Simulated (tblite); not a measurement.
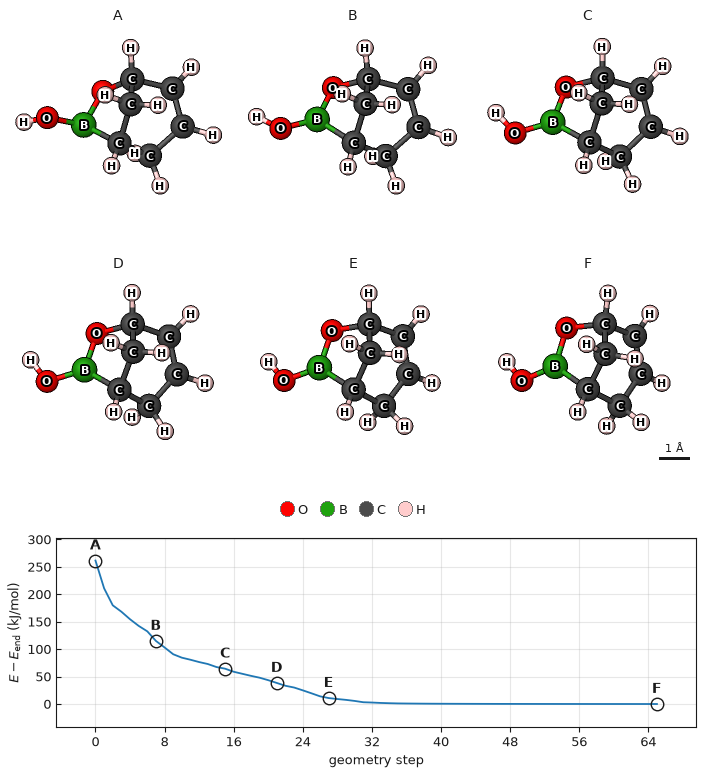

Frames of a relaxation of C6H9BO2, marked on the history of the run. Style: ball-and-stick. Shown at a tilt.

All numbers below come from GFN2-xTB geometry optimisation, gas phase (tblite). 

Question: Describe the path.

Answer: The energy falls by 261.6 kJ/mol in 65 geometry steps. The largest move after the best rigid fit is that of an H atom, 1.44 Å. By element the largest moves are H 1.44 Å, O 1.27 Å, C 0.59 Å, B 0.28 Å. Some distances before and after: B–O 1.487 → 1.340 Å, B–O 1.458 → 1.370 Å, C–O 1.374 → 1.433 Å, C–H 1.121 → 1.093 Å. Bond angles that change, for instance: O–B–C 115.7° → 128.1°, O–B–C 100.7° → 108.6°, C–C–C 116.4° → 123.2°. Among other motions, torsion angles change about C–C by about 60°, C–C by about 45°, C–C by about 25°. Cost: 1.4 s on 1 thread of Intel(R) Xeon(R) Processor @ 2.50GHz, on a shared host. From step 0 to 7: an O atom moves most (0.42 Å), energy −146.6 kJ/mol. From step 7 to 15: an O atom moves most (0.38 Å), energy −50.5 kJ/mol. From step 15 to 21: an H atom moves most (0.37 Å), energy −26.1 kJ/mol. From step 21 to 27: an H atom moves most (0.50 Å), energy −27.5 kJ/mol. From step 27 to 65: an H atom moves most (0.25 Å), energy −10.8 kJ/mol.

```
step  E − E(0), kJ/mol
   0              0.00
   1            -50.64
   2            -81.64
   3            -93.31
   4           -107.03
   5           -119.14
   6           -129.08
   7           -146.60
   8           -158.47
   9           -170.87
  10           -177.11
  13           -188.65
  16           -202.77
  19           -213.62
  22           -228.37
  24           -236.67
  27           -250.75
  30           -255.96
  33           -259.62
  36           -260.68
  39           -261.04
  42           -261.21
  45           -261.34
  48           -261.42
  51           -261.48
  53           -261.50
  56           -261.54
  59           -261.56
  62           -261.58
  65           -261.59
```
